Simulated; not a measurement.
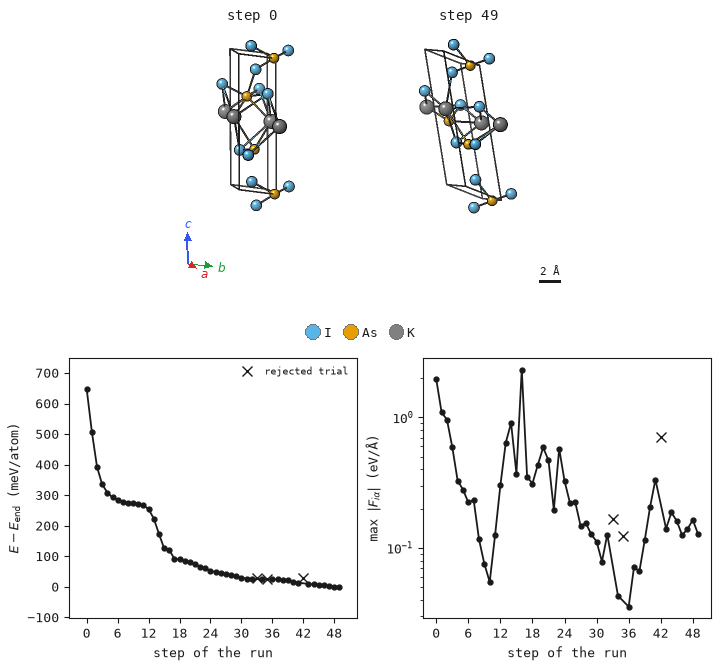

First and last geometry of a relaxation of solid KAs$_{3}$I$_{4}$ (a generated structure, set up in P1), with the history of the run. A ball-and-stick model of the cell of the calculation, reduced to other axes, seen slightly off an axis. Lengths and directions refer to the drawn axes.

The start is a swapped structure.

Level of theory: DFT, PAW plane waves, r2SCAN. (plane-wave cutoff 500 eV; k-point mesh 4 × 4 × 2; occupations fermi dirac; smearing width 0.1 eV; mesh shifted by (0, 0.5, 0); no spin polarisation; cell and atoms relaxed; at most 60 steps)

> Did the run converge, and what did it change?

The run was cut off at its time limit before the relaxation converged, so the last structure is only a point on the way. The largest move relative to the cell is that of an As atom, 2.58 Å along [−1 0 −1]. Largest moves by element: As 2.58 Å, I 1.91 Å, K 1.06 Å. The volume changes by +17.8 %, with a 4.787 → 5.899 Å (+23.2 %), b 4.822 → 4.833 Å (+0.2 %), c 13.615 → 13.925 Å (+2.3 %), α 98.7° → 120.9°, β 91.7° → 84.2°, γ 118.2° → 109.4°. Near-neighbour distances that change, for instance: As–As 5.577 → 2.263 Å, As–I 2.856 → 5.655 Å, I–I 3.413 → 5.936 Å, As–I 3.171 → 5.474 Å. New bonds form: As–As (5.58 → 2.26 Å), I–K (5.68 → 3.72 Å). Bonds break: As–I (2.86 → 5.66 Å). Bond angles that change, for instance: I–K–As 97.6° → 173.8°, I–K–As 97.5° → 173.0°, I–K–As 100.7° → 172.7°. The space group stays P1 (No. 1). The energy falls by 646 meV per atom in 46 accepted moves (49 points after the start). The largest force component goes from 2 to 0.13 eV/Å. Pressure: 5.08 GPa at the start and −0.08 GPa at the end. The line search rejected the trial steps at points 33, 35, 42 of the run.

```json
{"step": "0", "E − E(0), meV/atom": "0.00", "largest force component, eV/Å": "1.9615", "pressure, GPa": "5.08", "volume, Å³/atom": "33.992", "note": ""}
{"step": "1", "E − E(0), meV/atom": "-139.14", "largest force component, eV/Å": "1.0928", "pressure, GPa": "2.18", "volume, Å³/atom": "35.923", "note": ""}
{"step": "2", "E − E(0), meV/atom": "-254.05", "largest force component, eV/Å": "0.9623", "pressure, GPa": "1.16", "volume, Å³/atom": "37.542", "note": ""}
{"step": "3", "E − E(0), meV/atom": "-311.10", "largest force component, eV/Å": "0.5923", "pressure, GPa": "0.99", "volume, Å³/atom": "38.753", "note": ""}
{"step": "4", "E − E(0), meV/atom": "-337.79", "largest force component, eV/Å": "0.3280", "pressure, GPa": "0.36", "volume, Å³/atom": "39.645", "note": ""}
{"step": "5", "E − E(0), meV/atom": "-353.89", "largest force component, eV/Å": "0.2798", "pressure, GPa": "-0.13", "volume, Å³/atom": "40.412", "note": ""}
{"step": "6", "E − E(0), meV/atom": "-361.17", "largest force component, eV/Å": "0.2232", "pressure, GPa": "-0.01", "volume, Å³/atom": "40.435", "note": ""}
{"step": "7", "E − E(0), meV/atom": "-368.10", "largest force component, eV/Å": "0.2329", "pressure, GPa": "0.35", "volume, Å³/atom": "40.474", "note": ""}
{"step": "8", "E − E(0), meV/atom": "-371.05", "largest force component, eV/Å": "0.1162", "pressure, GPa": "0.10", "volume, Å³/atom": "40.874", "note": ""}
{"step": "9", "E − E(0), meV/atom": "-372.62", "largest force component, eV/Å": "0.0755", "pressure, GPa": "0.02", "volume, Å³/atom": "41.356", "note": ""}
{"step": "10", "E − E(0), meV/atom": "-373.70", "largest force component, eV/Å": "0.0548", "pressure, GPa": "-0.05", "volume, Å³/atom": "41.599", "note": ""}
{"step": "12", "E − E(0), meV/atom": "-392.34", "largest force component, eV/Å": "0.3021", "pressure, GPa": "-0.03", "volume, Å³/atom": "42.684", "note": ""}
{"step": "14", "E − E(0), meV/atom": "-472.56", "largest force component, eV/Å": "0.9055", "pressure, GPa": "0.36", "volume, Å³/atom": "43.282", "note": ""}
{"step": "16", "E − E(0), meV/atom": "-525.89", "largest force component, eV/Å": "2.3256", "pressure, GPa": "1.38", "volume, Å³/atom": "45.369", "note": ""}
{"step": "18", "E − E(0), meV/atom": "-556.51", "largest force component, eV/Å": "0.3114", "pressure, GPa": "-0.05", "volume, Å³/atom": "46.884", "note": ""}
{"step": "20", "E − E(0), meV/atom": "-565.69", "largest force component, eV/Å": "0.5882", "pressure, GPa": "-0.49", "volume, Å³/atom": "46.023", "note": ""}
{"step": "22", "E − E(0), meV/atom": "-580.65", "largest force component, eV/Å": "0.1961", "pressure, GPa": "0.03", "volume, Å³/atom": "43.121", "note": ""}
{"step": "24", "E − E(0), meV/atom": "-593.88", "largest force component, eV/Å": "0.3265", "pressure, GPa": "0.17", "volume, Å³/atom": "42.048", "note": ""}
{"step": "26", "E − E(0), meV/atom": "-601.55", "largest force component, eV/Å": "0.2247", "pressure, GPa": "-0.16", "volume, Å³/atom": "42.926", "note": ""}
{"step": "28", "E − E(0), meV/atom": "-608.86", "largest force component, eV/Å": "0.1547", "pressure, GPa": "0.23", "volume, Å³/atom": "41.372", "note": ""}
{"step": "31", "E − E(0), meV/atom": "-619.32", "largest force component, eV/Å": "0.0785", "pressure, GPa": "0.04", "volume, Å³/atom": "39.760", "note": ""}
{"step": "33", "E − E(0), meV/atom": "-617.96", "largest force component, eV/Å": "0.1668", "pressure, GPa": "0.11", "volume, Å³/atom": "39.635", "note": "rejected"}
{"step": "35", "E − E(0), meV/atom": "-620.84", "largest force component, eV/Å": "0.1226", "pressure, GPa": "0.01", "volume, Å³/atom": "39.787", "note": "rejected"}
{"step": "37", "E − E(0), meV/atom": "-621.75", "largest force component, eV/Å": "0.0714", "pressure, GPa": "0.02", "volume, Å³/atom": "39.699", "note": ""}
{"step": "39", "E − E(0), meV/atom": "-624.69", "largest force component, eV/Å": "0.1142", "pressure, GPa": "0.03", "volume, Å³/atom": "39.398", "note": ""}
{"step": "41", "E − E(0), meV/atom": "-632.37", "largest force component, eV/Å": "0.3337", "pressure, GPa": "-0.25", "volume, Å³/atom": "39.211", "note": ""}
{"step": "43", "E − E(0), meV/atom": "-636.98", "largest force component, eV/Å": "0.1404", "pressure, GPa": "0.06", "volume, Å³/atom": "39.421", "note": ""}
{"step": "45", "E − E(0), meV/atom": "-639.77", "largest force component, eV/Å": "0.1606", "pressure, GPa": "0.02", "volume, Å³/atom": "39.786", "note": ""}
{"step": "47", "E − E(0), meV/atom": "-643.88", "largest force component, eV/Å": "0.1393", "pressure, GPa": "-0.06", "volume, Å³/atom": "40.069", "note": ""}
{"step": "49", "E − E(0), meV/atom": "-646.34", "largest force component, eV/Å": "0.1272", "pressure, GPa": "-0.08", "volume, Å³/atom": "40.036", "note": ""}
```

Timing: the run behind this (8 atoms in its input) was stopped at its time limit after 39 min of wall time on 2 threads of Intel Xeon Platinum 8375C (Ice Lake), with a peak memory of 1.4 GiB. Command: `dft run input.yaml --threads 2 --pin off --max-ram 3584MiB --backend cpu --events-out ev --progress --plain --runs-dir out`. The host was shared, so the time is rough. The program was a development build.
